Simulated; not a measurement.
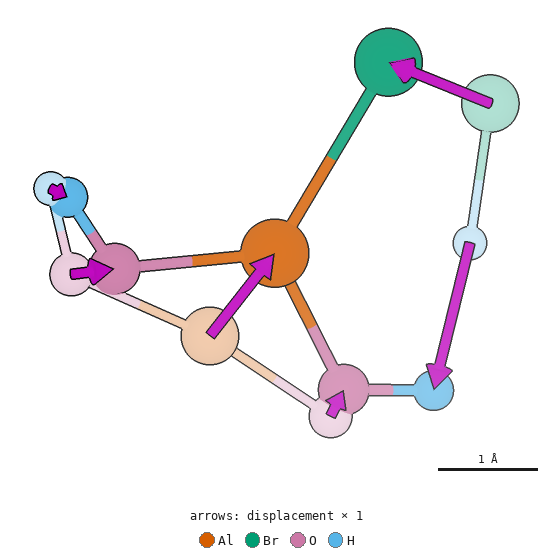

This is a relaxation of AlH2O2Br. The starting structure is drawn faded, the final one solid; purple arrows show the displacements, at their true length. The two geometries are superimposed by the best rigid fit.

A ball-and-stick model, seen at a tilt.

The run was meant to prepare an end point of a later path (reaction) calculation, from a guessed geometry; whether the relaxed structure still is that end point isn't judged here.

Level of theory: UKS PBE/def2-SVPD.

Input
```yaml
crystal:
  periodic: [false, false, false]
  atoms:
    - { symbol: Al, position_ang: [-0.848948, 0.455755, 0.20511] }
    - { symbol: Br, position_ang: [2.024893, -1.299596, -1.341163] }
    - { symbol: O, position_ang: [-1.226837, 0.248209, -1.375734] }
    - { symbol: H, position_ang: [0.719068, -0.796167, -1.853908] }
    - { symbol: O, position_ang: [-0.690138, 0.783584, 1.867694] }
    - { symbol: H, position_ang: [0.021961, 0.608214, 2.497901] }
magnetization:
  spin_polarized: true
basis:
  gaussian: { orbitals: def2-SVPD }
hamiltonian:
  xc: pbe
relax:
  f_tol: 0.03
  max_steps: 50
```

Launched with:
```bash
dft run input.yaml --threads 4 --pin off --max-ram 5120MiB --backend cpu --events-out ev --progress --plain --runs-dir out
```

Question: Describe the change and its energy.

Answer: The largest move after the best rigid fit is that of H4, 1.59 Å. Largest moves by element: H 1.59 Å, Br 1.23 Å, Al 1.07 Å, O 0.47 Å. Among the contacts that change: Br2–H4 1.490 → 3.606 Å, Al1–Br2 3.706 → 2.270 Å, O3–H4 2.260 → 0.968 Å, Al1–O3 1.639 → 1.717 Å. New bonds form, among them: Al1–Br2 (3.71 → 2.27 Å), O3–H4 (2.26 → 0.97 Å). Bonds break, among them: Br2–H4 (1.49 → 3.61 Å). Among the angles between lasting bonds that change: O3–Al1–O5 171.2° → 116.3°, Al1–O5–H6 132.1° → 122.2°. After 12 geometry steps the energy has fallen by 3.614 eV. The largest force component goes from 0.62 to 0.019 eV/Å.

Limits of the set-up: the start holds two separate molecules, 2.3 Å apart at their closest, whose relative position is a soft coordinate and is computed without a dispersion correction.

The PBE/def2-SVPD relaxation behind this (6 atoms in its input) took 50 s of wall time on 4 threads of Arm Neoverse N1, with a peak memory of 0.22 GiB. The host was shared with other jobs. The program was a development build.
